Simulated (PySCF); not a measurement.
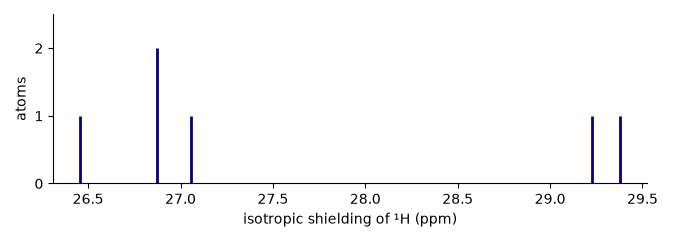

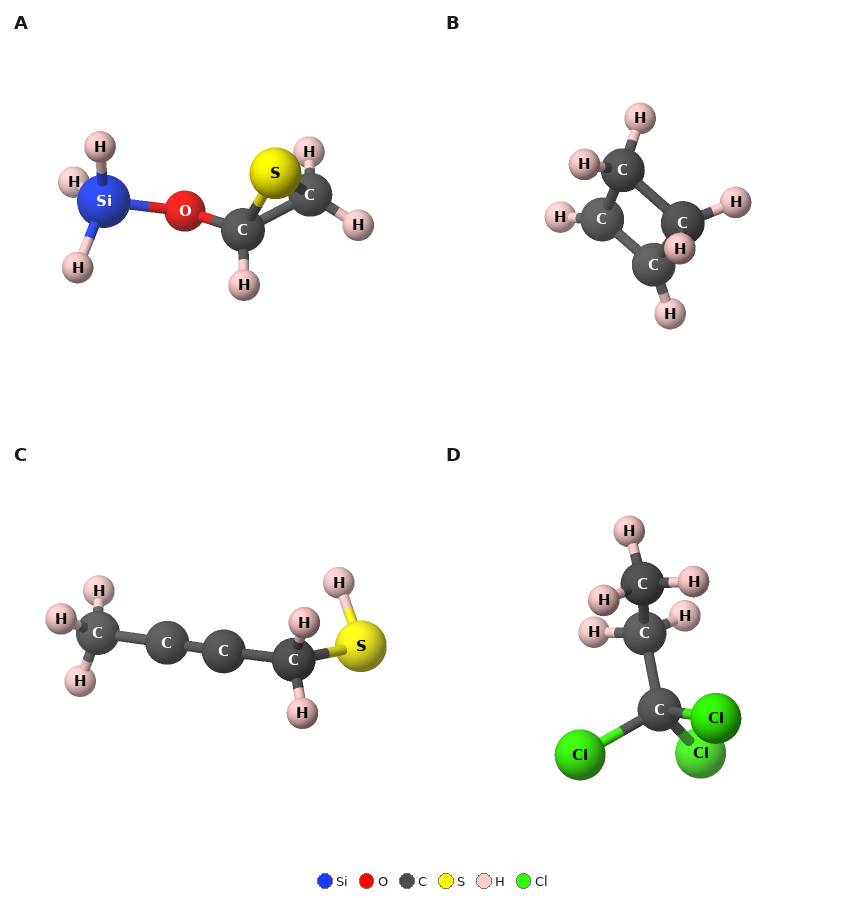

The sticks are computed shieldings of one of the molecules, for one fixed geometry (GFN2-xTB) with near-equal lines merged to their mean. Low shielding means a high chemical shift. Method: GIAO PBE0/pcSseg-1 NMR shielding, non-relativistic, gas phase (PySCF 2.14.0).

> Match the spectrum to a structure.

A, `[SiH3]O[C@H]1CS1`. Its 6 H atoms give lines at 26.46, 26.87 (2 atoms), 27.06, 29.22, 29.38 ppm.

The geometry is semi-empirical. Around Si such bond lengths and angles can be off by a tenth of an ångström or more and by several degrees, and values that hang on the shape move with them.

Timing: 4 timed runs behind this (PBE0/pcSseg-1 NMR shielding; inputs of 10 to 11 atoms) needed 4.7 to 13 s of wall time each, on one thread of Intel Xeon Platinum 8488C. The hosts were shared with other jobs.
